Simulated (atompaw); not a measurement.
**Magnesium: generating and testing a PAW (atompaw) potential**

Do these settings give a usable potential? It is generated, then checked for scattering, ghosts and hardness.

Program: atompaw 4.2.0.5. Reference atom: PBE, scalar-relativistic, spherical and spin-unpolarised. All values are calculated.

### 1 Starting point

Typed settings, in words:

```
element                 : magnesium (Mg, Z = 12)
type                    : PAW
frozen core             : [He] 2s2
valence charge          : 8
reference configuration : 2p6 3s1 3p0 (charge +1)
partial waves           : 3s (bound): rc 2.20 bohr; 3s channel at 2.35 Ry: rc 2.20 bohr; 2p (bound): rc 0.70 bohr; 3p (bound, empty): rc 2.20 bohr
local potential         : ultrasoft scheme with l = 2 at 0 Ry, radius 1.85 bohr
core correction         : smooth core density matched at 1.70 bohr
augmentation charge     : besselshape compensation charge, radius 1.60 bohr; PAW radius 2.20 bohr; waves and projectors: custom rrkj gramschmidtortho
```

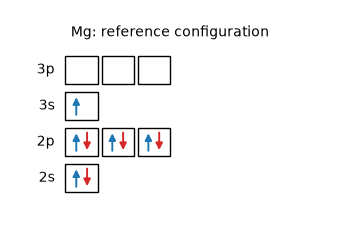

The outer shells as boxes. The arrows follow Hund's rule for the drawing; the calculation itself is spin-unpolarised.

### 2 Generating the potential

Input file Mg.input:

```
Mg 12
GGA-PBE scalarrelativistic loggrid 1500 logderivrange -6 5 276
3 3 0 0 0 0
3 0 1
3 1 0
0 0 0
c
c
v
v
v
1
2.20 1.60 1.85 1.70
y
2.35
n
n
custom rrkj gramschmidtortho besselshape
2 0 ultrasoft
2.20
2.20
0.70
2.20
PWSCFOUT
UPFDX 0.0125d0 UPFXMIN -7.d0 UPFZMESH 12.d0
END
```

The run is started by

```bash
atompaw < Mg.input > Mg.log
```

Output in the file Mg (summary file):

```text
 Completed calculations for Mg (AE)

 Exchange-correlation type: GGA, Perdew-Burke-Ernzerhof

 Radial integration grid is logarithmic 
 r0 =   6.5145318E-04 h =   7.8174382E-03   n =      1500 rmax =   8.0000000E+01

 Scalar relativistic calculation

 AEatom converged in  21 iterations
   nz     =  12.00
   delta  =       4.310623044656E-17

 All Electron Orbital energies:         
  n  l      occupancy      energy
  1  0      2.0000000E+00 -9.3260290E+01
  2  0      2.0000000E+00 -6.5351360E+00
  3  0      1.0000000E+00 -8.3627069E-01
  2  1      6.0000000E+00 -4.0921110E+00
  3  1      0.0000000E+00 -5.1801226E-01

 Total energy
   Total                    :     -399.97461271249074

 ---
 Completed calculations for Mg (SC)

 Exchange-correlation type: GGA, Perdew-Burke-Ernzerhof

 Radial integration grid is logarithmic 
 r0 =   6.5145318E-04 h =   7.8174382E-03   n =      1500 rmax =   8.0000000E+01

 Scalar relativistic calculation

 SCatom converged in   1 iterations
   nz     =  12.00
   delta  =       1.966538232883E-17

 Valence Electron Orbital energies:         
  n  l      occupancy      energy
   3  0      1.0000000E+00 -8.3627069E-01
   2  1      6.0000000E+00 -4.0921110E+00
   3  1      0.0000000E+00 -5.1801226E-01

 Total energy
   Total                    :     -399.97461271708084
   Valence                  :      -94.69102101432031

 PAW parameters: 
       lmax =            1
         rc =    2.2112016247536781     
        irc =         1041
   rc_shape =    1.6046566396458062     
    rc_vloc =    1.8617132413571020     
    rc_core =    1.7082576261282127     
   Vloc: Non norm-conserving form with l= 2;e=   0.0000E+00
   Projector type: RRKJ pseudization + Gram-Schmidt ortho.
   Bessel compensation charge shape zeroed at   1.6047E+00

 Number of basis functions     4
 No.   n  nodes  l      Energy         Cp coeff         Occ
  1    3    2    0   -0.8362707E+00  0.1000000E+01  0.1000000E+01
  2  999    3    0    0.2350000E+01  0.7659634E-01  0.0000000E+00
  3    2    0    1   -0.4092111E+01  0.1000000E+01  0.6000000E+01
  4    3    1    1   -0.5180123E+00  0.8999560E+00  0.0000000E+00

 Eigenvalues of overlap operator (in the basis of projectors):
    1        6.12349850E-03
    2        7.20043662E-01
    3        3.67158329E+00
    4        1.57982822E+02

 Orbital leakage outside PAW augmentation regions
   orb  is_core?  %out_of_sphere
   1 0    T           0.00
   2 0    T           0.08
   3 0    F          68.47
   2 1    F           0.29
   3 1    F          83.82

 Summary of PAW energies
   Total valence energy     :    -94.69102050073427
   Smooth energy            :     59.93195528180830
   One center               :   -154.62297578254257
   Smooth kinetic           :     65.82872612818201
   Vloc energy              :      0.57234460292146
   Smooth exch-corr         :    -10.11642839623431
   One-center xc            :    -22.17906346797140
```

Wall time 1.3 s (1 thread, shared host).

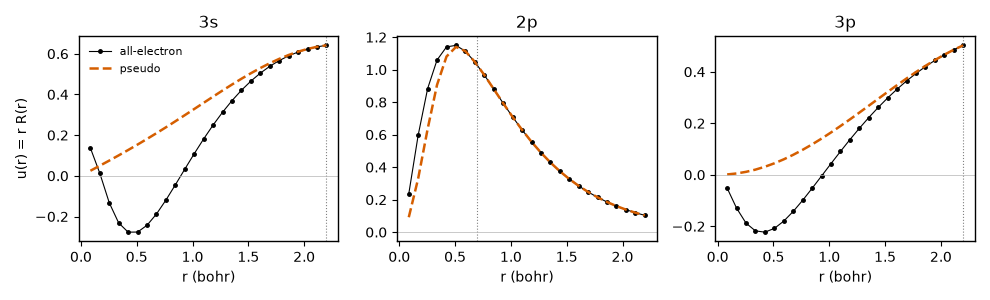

Bound waves of the atom and their pseudo partners (3s, 2p, 3p), with the matching radii dotted. The curves join 26 sampled radii.

### 3 Scattering by logarithmic derivatives

Taken from the files of the generation run. The phase is arctan(r·u′/u) with u = r·R, unwrapped, with energies in Ry. A pole is an energy at which the radial function vanishes at the test radius. The pseudo phase is shifted by a multiple of π to meet the all-electron one at the reference energy. Levels narrower than the energy grid can be missing from the poles. The last column is the largest difference on the grid between −1 and +1 Ry.

```tsv
channel	radius (bohr)	reference (Ry)	poles AE	poles PS	window around the reference with phases within 0.05 rad (Ry)	largest difference near zero (rad)
s	2.21	-0.84	2.17	2.17	the whole range	0.001
p	2.21	-0.52	-4.05, 2.94	-4.05, 2.49	below 2.6	0.031
```

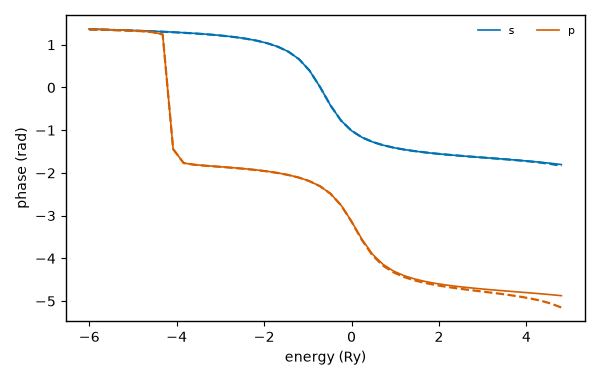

Phases by channel: all-electron solid, pseudo dashed.

### 4 Cutoff and ghost test in a Bessel basis

A separate test, outside the generator: the pseudo-atom's Hamiltonian at the reference potential is diagonalised in spherical Bessel functions j_l(qr) that vanish at 20 bohr, with q² up to the cutoff.

All-electron valence levels (Ry): 3s -0.8363, 2p -4.0921, 3p -0.5180. The lowest levels of each channel (Ry) by cutoff; the last column sums, over occupied levels, occupation times the distance from the level at 400 Ry. A positive value at high cutoff is not a bound level.

```
cutoff (Ry)     s #1     p #1     p #2     d #1     f #1  Σ f·Δε (mRy)
          8  -0.8362  -0.5179  -0.1610  -0.2072  -0.0566       21444.1
         18  -0.8363  -0.5180  -0.1610  -0.2083  -0.0566       21443.6
         35  -0.8363  -1.3890  -0.5180  -0.2084  -0.0566       16217.4
         55  -0.8363  -3.1109  -0.5180  -0.2084  -0.0566        5886.5
         90  -0.8363  -3.9382  -0.5180  -0.2084  -0.0566         922.4
        140  -0.8363  -4.0862  -0.5180  -0.2084  -0.0566          34.3
        160  -0.8363  -4.0907  -0.5180  -0.2084  -0.0566           7.5
        230  -0.8363  -4.0914  -0.5180  -0.2084  -0.0566           3.4
        300  -0.8363  -4.0919  -0.5180  -0.2084  -0.0566           0.2
        400  -0.8363  -4.0919  -0.5180  -0.2084  -0.0566           0.0
```

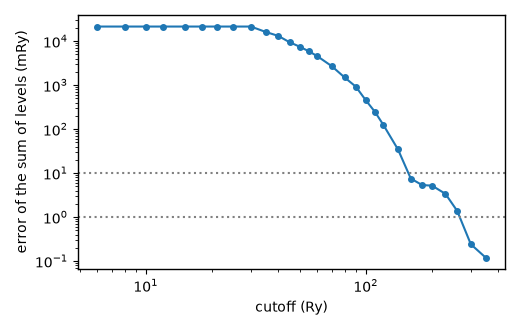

Occupation-weighted error of the valence levels against the cutoff; the dotted lines mark 10 and 1 mRy.

The sum stays within 10 mRy from 160 Ry and within 1 mRy from 300 Ry. The sum leaves out empty levels, which can need more. Ghost test: no level below the all-electron spectrum of its channel (s, p, d, f tested).

### 5 Outcome

| quantity | value |
| --- | --- |
| cutoffs for 10 and 1 mRy, occupied levels | 160 Ry and 300 Ry |
| bound ghosts | none found |
| largest phase difference near zero energy, channels read | 0.031 rad |
| lowest eigenvalue of the overlap (Bessel basis) | 0.564 (p) |
| share of valence orbitals outside the PAW sphere | 3s 68 %, 2p 0 %, 3p 84 % |
| UPF file | written |

In words: It counts as very hard, with 160 Ry needed at the looser tolerance. The slowest occupied level is 2p: taken alone it needs 180 Ry to come within 1 mRy, against 8 Ry for 3s. It is free of bound ghosts as far as tested. Near zero energy the largest phase difference among the channels read is 0.03 rad, in the p channel.
